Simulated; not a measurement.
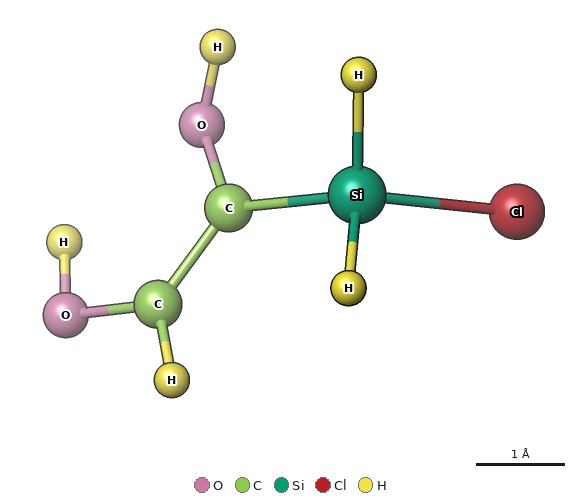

Starting structure of C$_{2}$H$_{5}$ClO$_{2}$Si. A ball-and-stick model, seen at a tilt.

The start comes from PBE-D4/def2-SVP.

Computed with RKS PBE0-D4/def2-TZVP.

Input
```yaml
crystal:
  periodic: [false, false, false]
  atoms:
    - {symbol: O, position_ang: [0.716049, -2.167769, -1.127628]}
    - {symbol: C, position_ang: [0.811459, -0.871819, -0.772999]}
    - {symbol: C, position_ang: [-0.105776, -0.258085, 0.030969]}
    - {symbol: O, position_ang: [-1.194747, -1.061180, 0.386708]}
    - {symbol: Si, position_ang: [0.014451, 1.535936, 0.487679]}
    - {symbol: Cl, position_ang: [-1.408535, 2.727958, -0.482410]}
    - {symbol: H, position_ang: [-0.099613, -2.497580, -0.684862]}
    - {symbol: H, position_ang: [1.682134, -0.350980, -1.198553]}
    - {symbol: H, position_ang: [-1.480940, -0.830759, 1.288998]}
    - {symbol: H, position_ang: [1.388534, 2.022250, 0.133886]}
    - {symbol: H, position_ang: [-0.257815, 1.695028, 1.958913]}
basis:
  gaussian: {orbitals: def2-TZVP}
hamiltonian: {xc: pbe0, dispersion: d4}
relax: {f_tol: 0.005, max_steps: 150}
```

Command:
```bash
dft run in.yaml --threads 4 --pin off --events-out ev --progress --plain --max-ram 10444MiB
```

> What does the optimiser find from here?

After 25 accepted moves (26 points after the start) the energy has fallen by 2.49 kcal/mol. Largest force component: 0.67 eV/Å at the start, 0.0032 eV/Å at the end. The line search rejected the trial step at point 25 of the run, counted from 0. The largest move after the best rigid fit is that of H9, 1.01 Å. Largest moves by element: H 1.01 Å, Cl 0.67 Å, O 0.17 Å, C 0.13 Å, Si 0.10 Å. Among the contacts that change: C2–C3 1.365 → 1.339 Å, Si5–Cl6 2.094 → 2.071 Å, Si5–H10 1.500 → 1.480 Å, C2–H8 1.100 → 1.082 Å. Bond angles that change, for instance: C3–Si5–Cl6 113.1° → 107.0°, C3–Si5–H11 109.3° → 113.8°, C2–O1–H7 105.2° → 107.2°. Among other motions, groups turn about C3–O4 by about 75°, C3–Si5 by about 20°.

Step by step:

```json
{"step": "0", "E − E(0), kcal/mol": "0.00", "largest force component, eV/Å": "0.6667", "note": ""}
{"step": "1", "E − E(0), kcal/mol": "-1.29", "largest force component, eV/Å": "0.2222", "note": ""}
{"step": "2", "E − E(0), kcal/mol": "-1.43", "largest force component, eV/Å": "0.1142", "note": ""}
{"step": "3", "E − E(0), kcal/mol": "-1.46", "largest force component, eV/Å": "0.0648", "note": ""}
{"step": "4", "E − E(0), kcal/mol": "-1.49", "largest force component, eV/Å": "0.0293", "note": ""}
{"step": "5", "E − E(0), kcal/mol": "-1.51", "largest force component, eV/Å": "0.0822", "note": ""}
{"step": "6", "E − E(0), kcal/mol": "-1.53", "largest force component, eV/Å": "0.1026", "note": ""}
{"step": "7", "E − E(0), kcal/mol": "-1.55", "largest force component, eV/Å": "0.0813", "note": ""}
{"step": "8", "E − E(0), kcal/mol": "-1.56", "largest force component, eV/Å": "0.0783", "note": ""}
{"step": "9", "E − E(0), kcal/mol": "-1.57", "largest force component, eV/Å": "0.0512", "note": ""}
{"step": "10", "E − E(0), kcal/mol": "-1.57", "largest force component, eV/Å": "0.0512", "note": ""}
{"step": "11", "E − E(0), kcal/mol": "-1.58", "largest force component, eV/Å": "0.1000", "note": ""}
{"step": "12", "E − E(0), kcal/mol": "-1.58", "largest force component, eV/Å": "0.1268", "note": ""}
{"step": "13", "E − E(0), kcal/mol": "-1.59", "largest force component, eV/Å": "0.2737", "note": ""}
{"step": "14", "E − E(0), kcal/mol": "-1.62", "largest force component, eV/Å": "0.1870", "note": ""}
{"step": "15", "E − E(0), kcal/mol": "-1.69", "largest force component, eV/Å": "0.0531", "note": ""}
{"step": "16", "E − E(0), kcal/mol": "-1.77", "largest force component, eV/Å": "0.3518", "note": ""}
{"step": "17", "E − E(0), kcal/mol": "-1.80", "largest force component, eV/Å": "0.6474", "note": ""}
{"step": "18", "E − E(0), kcal/mol": "-2.00", "largest force component, eV/Å": "0.3351", "note": ""}
{"step": "19", "E − E(0), kcal/mol": "-2.40", "largest force component, eV/Å": "0.0945", "note": ""}
{"step": "20", "E − E(0), kcal/mol": "-2.44", "largest force component, eV/Å": "0.0699", "note": ""}
{"step": "21", "E − E(0), kcal/mol": "-2.47", "largest force component, eV/Å": "0.0828", "note": ""}
{"step": "22", "E − E(0), kcal/mol": "-2.48", "largest force component, eV/Å": "0.0464", "note": ""}
{"step": "23", "E − E(0), kcal/mol": "-2.48", "largest force component, eV/Å": "0.0293", "note": ""}
{"step": "24", "E − E(0), kcal/mol": "-2.49", "largest force component, eV/Å": "0.0143", "note": ""}
{"step": "25", "E − E(0), kcal/mol": "-2.49", "largest force component, eV/Å": "0.0162", "note": "rejected"}
{"step": "26", "E − E(0), kcal/mol": "-2.49", "largest force component, eV/Å": "0.0032", "note": ""}
```

The structure at the end:

```xyz
11

O     0.7913   -2.2049   -0.9846
C     0.8622   -0.9058   -0.6613
C    -0.0765   -0.2598    0.0426
O    -1.1506   -1.0225    0.4749
Si    0.0959    1.5044    0.5261
Cl   -1.6926    2.4374    0.0564
H    -0.0460   -2.5419   -0.6358
H     1.7618   -0.4173   -1.0123
H    -1.9461   -0.4814    0.4673
H     1.2037    2.1236   -0.2364
H     0.2622    1.7113    1.9839
```

The end point in the same view:

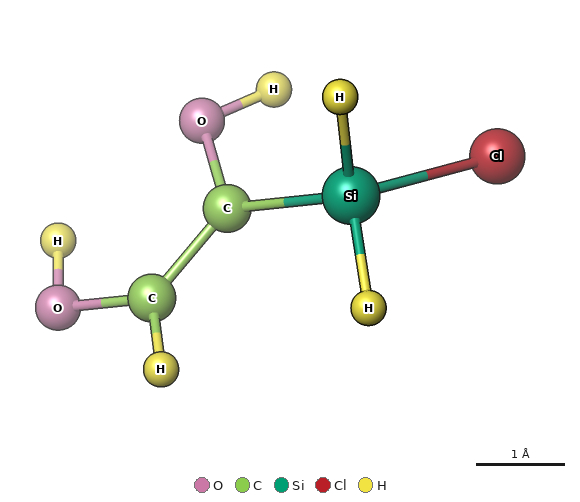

The PBE0-D4/def2-TZVP relaxation behind this (11 atoms in its input) took 2 min of wall time on 4 threads of Arm Neoverse V1. The host was shared, so the time is rough. The program was a development build.
